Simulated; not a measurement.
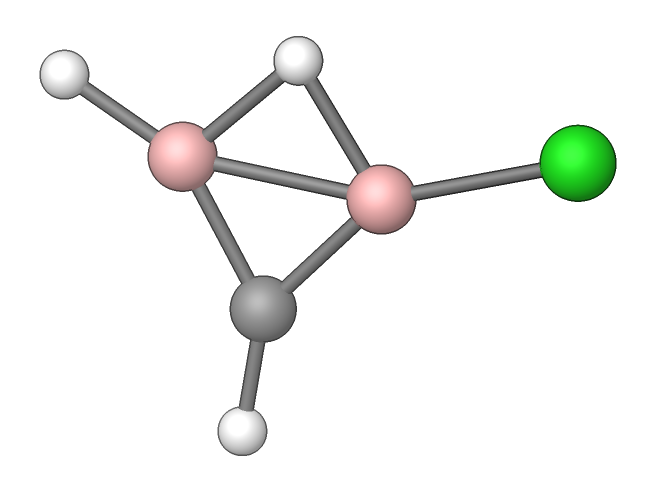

(Drawn from a calculation with the program.)

The picture shows a molecular structure as a ball-and-stick model. Colours: boron pink, carbon grey, chlorine green, hydrogen white.

What is the molecular formula?

Answer. CH₃B₂Cl, 7 atoms: 1 carbon, 3 hydrogen, 2 boron and 1 chlorine.

What is the point group of this geometry?

Answer. Cs.

How many sets of symmetry-equivalent atoms are there?

Answer. 7: 1 B, 1 C, 1 B, 1 Cl, 1 H, 1 H, 1 H.

How many bonds of each kind are drawn?

Answer. 3 B–H, 2 C–B, 1 B–Cl, 1 B–B, 1 C–H. Sticks follow a distance rule.

Timing: the run behind this (7 atoms in its input) took 6 s of wall time on 2 threads of Intel Xeon Platinum 8488C. The host was shared with other jobs. The program was a development build.
